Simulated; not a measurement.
AlNH$_{5}$OF: molecular dynamics (part 1 of 5)

AlNH$_{5}$OF, computed with RKS PBE0/6-31G*.

It belongs to a series of runs on one base structure; here: dynamics from the highest image of the converged band. Figures and captions count atoms from 1; the log counts them from 0 in places.

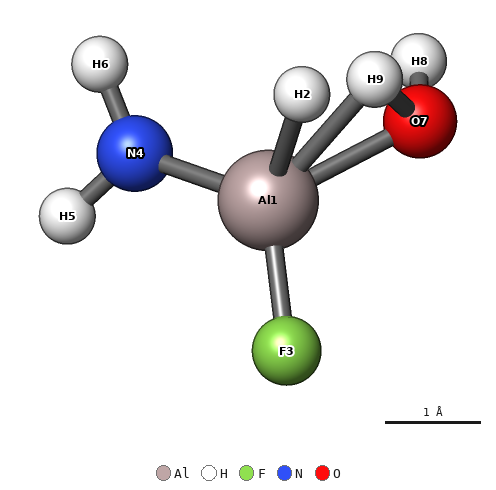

The input geometry (ball-and-stick view, seen at a tilt; atoms are numbered from 1 in the order of the input). Sticks mark near contacts.

Input:
```yaml
crystal:
  periodic: [false, false, false]
  atoms:
    - { symbol: Al, position_ang: [-0.154118, 0.273497, -0.016893] }
    - { symbol: H, position_ang: [-0.40971, 0.115754, 1.744211] }
    - { symbol: F, position_ang: [1.287876, -0.378535, -0.494999] }
    - { symbol: "N", position_ang: [-1.625847, -0.016645, -0.970378] }
    - { symbol: H, position_ang: [-1.61972, -0.59247, -1.801262] }
    - { symbol: H, position_ang: [-2.568592, 0.059778, -0.615392] }
    - { symbol: O, position_ang: [0.022151, 1.979755, 0.681306] }
    - { symbol: H, position_ang: [-0.677944, 2.615637, 0.469341] }
    - { symbol: H, position_ang: [-0.287197, 1.150629, 1.565267] }
basis:
  gaussian: { orbitals: "6-31G*" }
hamiltonian:
  xc: pbe0
md:
  timestep: 0.5
  n_steps: 200
  ensemble: nve
  temperature: 100.0
  initial_velocities: maxwell_boltzmann
  seed: 6895
```

Hardware: 1 thread of AMD EPYC (Zen 5), 64 GiB of memory available, shared host.

Run as:
```bash
dft run input.yaml --threads 1 --pin off --max-ram 2048MiB --backend cpu --events-out ev --progress --plain --runs-dir out
```

Output:
```
Engine: dft, x86_64-unknown-linux-gnu
Functional definition: PBE0
  parameter a = 0.25
  parameter kappa = 0.804
  parameter beta = 0.06672455060314922
  exchange = (1 - a)*pbe_x(kappa = kappa, mu = beta*pi^2/3) + a*exact_x
  correlation = pbe_c(beta = beta)
769 factors; integrals over basis functions are off by at most 5.0e-4 eV
mean field evaluation 1: about -12914.8416 eV, gradient 7.4e1 eV
mean field evaluation 2: about -12902.5618 eV, gradient 1.1e2 eV
mean field evaluation 4: about -12924.3894 eV, gradient 3.8e0 eV
mean field evaluation 8: about -12924.4273 eV, gradient 6.1e-2 eV
mean field -12924.42732853 eV, -474.9639438319 hartree, gradient 6.3e-5 eV, S^2 0.000000; 0 other end points of the search recorded, 0 dependent functions left out
the calculation of the forces begins
reference -12924.42736373 eV, -474.9639451255 hartree; 21, 21 occupied and 53, 53 virtual orbitals, 769 factors
md step     0: t =     0.00 fs  T =   100.0 K  F+E_penalty+E_count = -12924.42732853 eV  E_kin = 0.090482 eV  conserved = -12924.33684653 eV  (23 SCF iters)
these checks for a lower state are left out or cut short: starts, cluster_reference, orbital_swaps, neighbouring_geometries, increment
769 factors; integrals over basis functions are off by at most 4.9e-4 eV
mean field evaluation 16: about -12924.4099 eV, gradient 8.7e-4 eV
mean field -12924.42467279 eV, -474.9638462354 hartree, gradient 4.9e-6 eV, S^2 0.000000; 0 other end points of the search recorded, 0 dependent functions left out
the calculation of the forces begins
reference -12924.42470798 eV, -474.9638475285 hartree; 21, 21 occupied and 53, 53 virtual orbitals, 769 factors
md step     1: t =     0.50 fs  T =    97.1 K  F+E_penalty+E_count = -12924.42467279 eV  E_kin = 0.087888 eV  conserved = -12924.33678525 eV  (30 SCF iters)
[... from here on the SCF iterations and repeated set-up lines of each step are left out, up to the last step ...]
md step     2: t =     1.00 fs  T =    89.5 K  F+E_penalty+E_count = -12924.41760634 eV  E_kin = 0.080963 eV  conserved = -12924.33664319 eV  (22 SCF iters)
md step     3: t =     1.50 fs  T =    79.4 K  F+E_penalty+E_count = -12924.40833182 eV  E_kin = 0.071851 eV  conserved = -12924.33648069 eV  (22 SCF iters)
md step     4: t =     2.00 fs  T =    69.7 K  F+E_penalty+E_count = -12924.39939391 eV  E_kin = 0.063038 eV  conserved = -12924.33635587 eV  (22 SCF iters)
md step     5: t =     2.50 fs  T =    62.4 K  F+E_penalty+E_count = -12924.39275929 eV  E_kin = 0.056453 eV  conserved = -12924.33630615 eV  (22 SCF iters)
md step     6: t =     3.00 fs  T =    58.4 K  F+E_penalty+E_count = -12924.38921976 eV  E_kin = 0.052881 eV  conserved = -12924.33633885 eV  (23 SCF iters)
md step     7: t =     3.50 fs  T =    57.3 K  F+E_penalty+E_count = -12924.38827559 eV  E_kin = 0.051845 eV  conserved = -12924.33643013 eV  (22 SCF iters)
md step     8: t =     4.00 fs  T =    57.5 K  F+E_penalty+E_count = -12924.38852106 eV  E_kin = 0.051990 eV  conserved = -12924.33653149 eV  (23 SCF iters)
md step     9: t =     4.50 fs  T =    57.3 K  F+E_penalty+E_count = -12924.38841797 eV  E_kin = 0.051833 eV  conserved = -12924.33658507 eV  (24 SCF iters)
md step    10: t =     5.00 fs  T =    56.0 K  F+E_penalty+E_count = -12924.38718500 eV  E_kin = 0.050632 eV  conserved = -12924.33655253 eV  (23 SCF iters)
md step    11: t =     5.50 fs  T =    54.1 K  F+E_penalty+E_count = -12924.38537414 eV  E_kin = 0.048934 eV  conserved = -12924.33644059 eV  (24 SCF iters)
md step    12: t =     6.00 fs  T =    53.5 K  F+E_penalty+E_count = -12924.38473753 eV  E_kin = 0.048429 eV  conserved = -12924.33630858 eV  (24 SCF iters)
md step    13: t =     6.50 fs  T =    56.4 K  F+E_penalty+E_count = -12924.38730148 eV  E_kin = 0.051062 eV  conserved = -12924.33623950 eV  (22 SCF iters)
md step    14: t =     7.00 fs  T =    63.9 K  F+E_penalty+E_count = -12924.39410714 eV  E_kin = 0.057822 eV  conserved = -12924.33628523 eV  (23 SCF iters)
md step    15: t =     7.50 fs  T =    75.2 K  F+E_penalty+E_count = -12924.40442992 eV  E_kin = 0.068002 eV  conserved = -12924.33642800 eV  (23 SCF iters)
md step    16: t =     8.00 fs  T =    87.8 K  F+E_penalty+E_count = -12924.41604646 eV  E_kin = 0.079455 eV  conserved = -12924.33659103 eV  (29 SCF iters)
md step    17: t =     8.50 fs  T =    99.1 K  F+E_penalty+E_count = -12924.42639926 eV  E_kin = 0.089711 eV  conserved = -12924.33668776 eV  (28 SCF iters)
md step    18: t =     9.00 fs  T =   107.5 K  F+E_penalty+E_count = -12924.43392591 eV  E_kin = 0.097255 eV  conserved = -12924.33667044 eV  (25 SCF iters)
md step    19: t =     9.50 fs  T =   113.0 K  F+E_penalty+E_count = -12924.43881898 eV  E_kin = 0.102273 eV  conserved = -12924.33654645 eV  (25 SCF iters)
md step    20: t =    10.00 fs  T =   117.8 K  F+E_penalty+E_count = -12924.44294284 eV  E_kin = 0.106579 eV  conserved = -12924.33636413 eV  (24 SCF iters)
md step    21: t =    10.50 fs  T =   124.8 K  F+E_penalty+E_count = -12924.44910241 eV  E_kin = 0.112916 eV  conserved = -12924.33618627 eV  (24 SCF iters)
md step    22: t =    11.00 fs  T =   137.0 K  F+E_penalty+E_count = -12924.46006619 eV  E_kin = 0.123998 eV  conserved = -12924.33606788 eV  (24 SCF iters)
md step    23: t =    11.50 fs  T =   156.6 K  F+E_penalty+E_count = -12924.47770310 eV  E_kin = 0.141659 eV  conserved = -12924.33604368 eV  (24 SCF iters)
md step    24: t =    12.00 fs  T =   183.8 K  F+E_penalty+E_count = -12924.50244551 eV  E_kin = 0.166321 eV  conserved = -12924.33612478 eV  (24 SCF iters)
md step    25: t =    12.50 fs  T =   217.5 K  F+E_penalty+E_count = -12924.53314213 eV  E_kin = 0.196840 eV  conserved = -12924.33630224 eV  (24 SCF iters)
md step    26: t =    13.00 fs  T =   255.0 K  F+E_penalty+E_count = -12924.56724838 eV  E_kin = 0.230691 eV  conserved = -12924.33655688 eV  (27 SCF iters)
md step    27: t =    13.50 fs  T =   292.2 K  F+E_penalty+E_count = -12924.60121224 eV  E_kin = 0.264347 eV  conserved = -12924.33686558 eV  (27 SCF iters)
md step    28: t =    14.00 fs  T =   324.6 K  F+E_penalty+E_count = -12924.63092639 eV  E_kin = 0.293727 eV  conserved = -12924.33719898 eV  (27 SCF iters)
md step    29: t =    14.50 fs  T =   347.9 K  F+E_penalty+E_count = -12924.65228877 eV  E_kin = 0.314798 eV  conserved = -12924.33749035 eV  (27 SCF iters)
md step    30: t =    15.00 fs  T =   358.9 K  F+E_penalty+E_count = -12924.66228898 eV  E_kin = 0.324696 eV  conserved = -12924.33759292 eV  (27 SCF iters)
md step    31: t =    15.50 fs  T =   357.9 K  F+E_penalty+E_count = -12924.66113196 eV  E_kin = 0.323824 eV  conserved = -12924.33730770 eV  (27 SCF iters)
md step    32: t =    16.00 fs  T =   351.7 K  F+E_penalty+E_count = -12924.65480264 eV  E_kin = 0.318214 eV  conserved = -12924.33658824 eV  (27 SCF iters)
md step    33: t =    16.50 fs  T =   352.9 K  F+E_penalty+E_count = -12924.65510600 eV  E_kin = 0.319298 eV  conserved = -12924.33580832 eV  (27 SCF iters)
md step    34: t =    17.00 fs  T =   373.7 K  F+E_penalty+E_count = -12924.67380636 eV  E_kin = 0.338166 eV  conserved = -12924.33564010 eV  (27 SCF iters)
md step    35: t =    17.50 fs  T =   416.4 K  F+E_penalty+E_count = -12924.71311931 eV  E_kin = 0.376731 eV  conserved = -12924.33638803 eV  (27 SCF iters)
md step    36: t =    18.00 fs  T =   468.8 K  F+E_penalty+E_count = -12924.76173302 eV  E_kin = 0.424162 eV  conserved = -12924.33757079 eV  (27 SCF iters)
md step    37: t =    18.50 fs  T =   512.1 K  F+E_penalty+E_count = -12924.80179856 eV  E_kin = 0.463400 eV  conserved = -12924.33839897 eV  (27 SCF iters)
md step    38: t =    19.00 fs  T =   532.6 K  F+E_penalty+E_count = -12924.82041344 eV  E_kin = 0.481931 eV  conserved = -12924.33848204 eV  (27 SCF iters)
md step    39: t =    19.50 fs  T =   528.0 K  F+E_penalty+E_count = -12924.81572570 eV  E_kin = 0.477768 eV  conserved = -12924.33795740 eV  (25 SCF iters)
md step    40: t =    20.00 fs  T =   506.3 K  F+E_penalty+E_count = -12924.79533496 eV  E_kin = 0.458150 eV  conserved = -12924.33718494 eV  (27 SCF iters)
md step    41: t =    20.50 fs  T =   480.3 K  F+E_penalty+E_count = -12924.77104106 eV  E_kin = 0.434569 eV  conserved = -12924.33647183 eV  (27 SCF iters)
md step    42: t =    21.00 fs  T =   462.0 K  F+E_penalty+E_count = -12924.75403302 eV  E_kin = 0.418044 eV  conserved = -12924.33598885 eV  (28 SCF iters)
md step    43: t =    21.50 fs  T =   460.0 K  F+E_penalty+E_count = -12924.75202605 eV  E_kin = 0.416227 eV  conserved = -12924.33579868 eV  (27 SCF iters)
md step    44: t =    22.00 fs  T =   477.6 K  F+E_penalty+E_count = -12924.76808937 eV  E_kin = 0.432178 eV  conserved = -12924.33591089 eV  (27 SCF iters)
md step    45: t =    22.50 fs  T =   512.9 K  F+E_penalty+E_count = -12924.80040888 eV  E_kin = 0.464091 eV  conserved = -12924.33631756 eV  (28 SCF iters)
md step    46: t =    23.00 fs  T =   558.6 K  F+E_penalty+E_count = -12924.84246175 eV  E_kin = 0.505470 eV  conserved = -12924.33699140 eV  (27 SCF iters)
md step    47: t =    23.50 fs  T =   603.3 K  F+E_penalty+E_count = -12924.88366444 eV  E_kin = 0.545837 eV  conserved = -12924.33782733 eV  (27 SCF iters)
md step    48: t =    24.00 fs  T =   633.1 K  F+E_penalty+E_count = -12924.91135837 eV  E_kin = 0.572815 eV  conserved = -12924.33854362 eV  (27 SCF iters)
md step    49: t =    24.50 fs  T =   637.5 K  F+E_penalty+E_count = -12924.91545051 eV  E_kin = 0.576795 eV  conserved = -12924.33865591 eV  (25 SCF iters)
md step    50: t =    25.00 fs  T =   616.6 K  F+E_penalty+E_count = -12924.89565095 eV  E_kin = 0.557890 eV  conserved = -12924.33776066 eV  (25 SCF iters)
md step    51: t =    25.50 fs  T =   586.3 K  F+E_penalty+E_count = -12924.86668199 eV  E_kin = 0.530516 eV  conserved = -12924.33616577 eV  (26 SCF iters)
md step    52: t =    26.00 fs  T =   572.1 K  F+E_penalty+E_count = -12924.85271559 eV  E_kin = 0.517611 eV  conserved = -12924.33510500 eV  (25 SCF iters)
md step    53: t =    26.50 fs  T =   589.8 K  F+E_penalty+E_count = -12924.86930292 eV  E_kin = 0.533679 eV  conserved = -12924.33562411 eV  (25 SCF iters)
md step    54: t =    27.00 fs  T =   631.6 K  F+E_penalty+E_count = -12924.90879234 eV  E_kin = 0.571520 eV  conserved = -12924.33727253 eV  (25 SCF iters)
md step    55: t =    27.50 fs  T =   671.9 K  F+E_penalty+E_count = -12924.94664108 eV  E_kin = 0.607991 eV  conserved = -12924.33864995 eV  (26 SCF iters)
md step    56: t =    28.00 fs  T =   687.9 K  F+E_penalty+E_count = -12924.96139786 eV  E_kin = 0.622467 eV  conserved = -12924.33893104 eV  (25 SCF iters)
md step    57: t =    28.50 fs  T =   673.3 K  F+E_penalty+E_count = -12924.94748703 eV  E_kin = 0.609206 eV  conserved = -12924.33828066 eV  (27 SCF iters)
md step    58: t =    29.00 fs  T =   637.2 K  F+E_penalty+E_count = -12924.91379317 eV  E_kin = 0.576524 eV  conserved = -12924.33726924 eV  (25 SCF iters)
md step    59: t =    29.50 fs  T =   595.8 K  F+E_penalty+E_count = -12924.87548410 eV  E_kin = 0.539127 eV  conserved = -12924.33635685 eV  (27 SCF iters)
md step    60: t =    30.00 fs  T =   564.8 K  F+E_penalty+E_count = -12924.84677401 eV  E_kin = 0.511002 eV  conserved = -12924.33577202 eV  (27 SCF iters)
md step    61: t =    30.50 fs  T =   554.1 K  F+E_penalty+E_count = -12924.83698406 eV  E_kin = 0.501397 eV  conserved = -12924.33558658 eV  (27 SCF iters)
md step    62: t =    31.00 fs  T =   567.3 K  F+E_penalty+E_count = -12924.84910373 eV  E_kin = 0.513297 eV  conserved = -12924.33580641 eV  (27 SCF iters)
md step    63: t =    31.50 fs  T =   600.3 K  F+E_penalty+E_count = -12924.87958343 eV  E_kin = 0.543172 eV  conserved = -12924.33641129 eV  (27 SCF iters)
md step    64: t =    32.00 fs  T =   642.6 K  F+E_penalty+E_count = -12924.91877776 eV  E_kin = 0.581451 eV  conserved = -12924.33732706 eV  (27 SCF iters)
md step    65: t =    32.50 fs  T =   678.7 K  F+E_penalty+E_count = -12924.95245139 eV  E_kin = 0.614116 eV  conserved = -12924.33833503 eV  (25 SCF iters)
md step    66: t =    33.00 fs  T =   692.6 K  F+E_penalty+E_count = -12924.96562949 eV  E_kin = 0.626653 eV  conserved = -12924.33897656 eV  (25 SCF iters)
md step    67: t =    33.50 fs  T =   675.5 K  F+E_penalty+E_count = -12924.94987755 eV  E_kin = 0.611227 eV  conserved = -12924.33865048 eV  (25 SCF iters)
md step    68: t =    34.00 fs  T =   635.2 K  F+E_penalty+E_count = -12924.91192869 eV  E_kin = 0.574773 eV  conserved = -12924.33715612 eV  (25 SCF iters)
md step    69: t =    34.50 fs  T =   596.9 K  F+E_penalty+E_count = -12924.87543408 eV  E_kin = 0.540050 eV  conserved = -12924.33538364 eV  (25 SCF iters)
md step    70: t =    35.00 fs  T =   588.1 K  F+E_penalty+E_count = -12924.86698688 eV  E_kin = 0.532080 eV  conserved = -12924.33490669 eV  (26 SCF iters)
md step    71: t =    35.50 fs  T =   616.0 K  F+E_penalty+E_count = -12924.89359474 eV  E_kin = 0.557367 eV  conserved = -12924.33622729 eV  (26 SCF iters)
md step    72: t =    36.00 fs  T =   660.5 K  F+E_penalty+E_count = -12924.93569481 eV  E_kin = 0.597591 eV  conserved = -12924.33810431 eV  (25 SCF iters)
md step    73: t =    36.50 fs  T =   691.3 K  F+E_penalty+E_count = -12924.96456471 eV  E_kin = 0.625473 eV  conserved = -12924.33909126 eV  (25 SCF iters)
md step    74: t =    37.00 fs  T =   690.5 K  F+E_penalty+E_count = -12924.96364992 eV  E_kin = 0.624801 eV  conserved = -12924.33884926 eV  (26 SCF iters)
md step    75: t =    37.50 fs  T =   659.8 K  F+E_penalty+E_count = -12924.93485473 eV  E_kin = 0.596971 eV  conserved = -12924.33788329 eV  (25 SCF iters)
md step    76: t =    38.00 fs  T =   613.5 K  F+E_penalty+E_count = -12924.89193199 eV  E_kin = 0.555132 eV  conserved = -12924.33680012 eV  (27 SCF iters)
md step    77: t =    38.50 fs  T =   569.6 K  F+E_penalty+E_count = -12924.85133360 eV  E_kin = 0.515365 eV  conserved = -12924.33596903 eV  (27 SCF iters)
md step    78: t =    39.00 fs  T =   542.2 K  F+E_penalty+E_count = -12924.82609872 eV  E_kin = 0.490558 eV  conserved = -12924.33554055 eV  (27 SCF iters)
md step    79: t =    39.50 fs  T =   538.8 K  F+E_penalty+E_count = -12924.82307325 eV  E_kin = 0.487521 eV  conserved = -12924.33555267 eV  (28 SCF iters)
md step    80: t =    40.00 fs  T =   559.3 K  F+E_penalty+E_count = -12924.84206879 eV  E_kin = 0.506069 eV  conserved = -12924.33600027 eV  (27 SCF iters)
md step    81: t =    40.50 fs  T =   595.8 K  F+E_penalty+E_count = -12924.87595607 eV  E_kin = 0.539119 eV  conserved = -12924.33683667 eV  (27 SCF iters)
md step    82: t =    41.00 fs  T =   634.1 K  F+E_penalty+E_count = -12924.91167321 eV  E_kin = 0.573768 eV  conserved = -12924.33790535 eV  (25 SCF iters)
md step    83: t =    41.50 fs  T =   656.8 K  F+E_penalty+E_count = -12924.93313046 eV  E_kin = 0.594298 eV  conserved = -12924.33883214 eV  (25 SCF iters)
md step    84: t =    42.00 fs  T =   650.3 K  F+E_penalty+E_count = -12924.92741336 eV  E_kin = 0.588405 eV  conserved = -12924.33900789 eV  (28 SCF iters)
md step    85: t =    42.50 fs  T =   614.5 K  F+E_penalty+E_count = -12924.89395757 eV  E_kin = 0.556017 eV  conserved = -12924.33794045 eV  (28 SCF iters)
md step    86: t =    43.00 fs  T =   569.0 K  F+E_penalty+E_count = -12924.85087115 eV  E_kin = 0.514844 eV  conserved = -12924.33602674 eV  (28 SCF iters)
md step    87: t =    43.50 fs  T =   544.7 K  F+E_penalty+E_count = -12924.82765281 eV  E_kin = 0.492858 eV  conserved = -12924.33479487 eV  (29 SCF iters)
md step    88: t =    44.00 fs  T =   560.5 K  F+E_penalty+E_count = -12924.84260726 eV  E_kin = 0.507131 eV  conserved = -12924.33547607 eV  (29 SCF iters)
md step    89: t =    44.50 fs  T =   605.8 K  F+E_penalty+E_count = -12924.88555847 eV  E_kin = 0.548129 eV  conserved = -12924.33742933 eV  (28 SCF iters)
md step    90: t =    45.00 fs  T =   649.7 K  F+E_penalty+E_count = -12924.92684684 eV  E_kin = 0.587885 eV  conserved = -12924.33896192 eV  (28 SCF iters)
md step    91: t =    45.50 fs  T =   665.9 K  F+E_penalty+E_count = -12924.94174233 eV  E_kin = 0.602552 eV  conserved = -12924.33919028 eV  (28 SCF iters)
md step    92: t =    46.00 fs  T =   647.8 K  F+E_penalty+E_count = -12924.92456215 eV  E_kin = 0.586170 eV  conserved = -12924.33839248 eV  (28 SCF iters)
md step    93: t =    46.50 fs  T =   606.3 K  F+E_penalty+E_count = -12924.88587065 eV  E_kin = 0.548629 eV  conserved = -12924.33724186 eV  (26 SCF iters)
md step    94: t =    47.00 fs  T =   559.8 K  F+E_penalty+E_count = -12924.84271891 eV  E_kin = 0.506479 eV  conserved = -12924.33623993 eV  (27 SCF iters)
md step    95: t =    47.50 fs  T =   525.0 K  F+E_penalty+E_count = -12924.81062492 eV  E_kin = 0.475003 eV  conserved = -12924.33562200 eV  (27 SCF iters)
md step    96: t =    48.00 fs  T =   512.7 K  F+E_penalty+E_count = -12924.79940099 eV  E_kin = 0.463940 eV  conserved = -12924.33546145 eV  (27 SCF iters)
md step    97: t =    48.50 fs  T =   525.9 K  F+E_penalty+E_count = -12924.81164033 eV  E_kin = 0.475875 eV  conserved = -12924.33576558 eV  (28 SCF iters)
md step    98: t =    49.00 fs  T =   559.2 K  F+E_penalty+E_count = -12924.84249737 eV  E_kin = 0.505993 eV  conserved = -12924.33650464 eV  (26 SCF iters)
md step    99: t =    49.50 fs  T =   599.9 K  F+E_penalty+E_count = -12924.88034450 eV  E_kin = 0.542783 eV  conserved = -12924.33756196 eV  (28 SCF iters)
md step   100: t =    50.00 fs  T =   630.4 K  F+E_penalty+E_count = -12924.90902790 eV  E_kin = 0.570402 eV  conserved = -12924.33862564 eV  (28 SCF iters)
md step   101: t =    50.50 fs  T =   634.5 K  F+E_penalty+E_count = -12924.91319286 eV  E_kin = 0.574073 eV  conserved = -12924.33911951 eV  (28 SCF iters)
md step   102: t =    51.00 fs  T =   606.5 K  F+E_penalty+E_count = -12924.88720943 eV  E_kin = 0.548778 eV  conserved = -12924.33843145 eV  (28 SCF iters)
md step   103: t =    51.50 fs  T =   560.3 K  F+E_penalty+E_count = -12924.84360274 eV  E_kin = 0.506974 eV  conserved = -12924.33662898 eV  (29 SCF iters)
md step   104: t =    52.00 fs  T =   525.6 K  F+E_penalty+E_count = -12924.81058647 eV  E_kin = 0.475576 eV  conserved = -12924.33501058 eV  (28 SCF iters)
md step   105: t =    52.50 fs  T =   527.5 K  F+E_penalty+E_count = -12924.81237852 eV  E_kin = 0.477262 eV  conserved = -12924.33511652 eV  (29 SCF iters)
md step   106: t =    53.00 fs  T =   564.2 K  F+E_penalty+E_count = -12924.84737529 eV  E_kin = 0.510521 eV  conserved = -12924.33685434 eV  (28 SCF iters)
md step   107: t =    53.50 fs  T =   608.8 K  F+E_penalty+E_count = -12924.88944698 eV  E_kin = 0.550827 eV  conserved = -12924.33861948 eV  (28 SCF iters)
md step   108: t =    54.00 fs  T =   631.7 K  F+E_penalty+E_count = -12924.91075854 eV  E_kin = 0.571548 eV  conserved = -12924.33921006 eV  (28 SCF iters)
md step   109: t =    54.50 fs  T =   620.6 K  F+E_penalty+E_count = -12924.90016933 eV  E_kin = 0.561510 eV  conserved = -12924.33865957 eV  (28 SCF iters)
md step   110: t =    55.00 fs  T =   582.0 K  F+E_penalty+E_count = -12924.86420136 eV  E_kin = 0.526599 eV  conserved = -12924.33760226 eV  (27 SCF iters)
md step   111: t =    55.50 fs  T =   532.3 K  F+E_penalty+E_count = -12924.81818588 eV  E_kin = 0.481601 eV  conserved = -12924.33658473 eV  (28 SCF iters)
```

Cost: the PBE0/6-31G* dynamics run behind this (9 atoms in its input) took 3.9 min (wall time) on one thread of AMD EPYC 9R45 (Zen 5). The machine was shared with other jobs. The program was a development build.
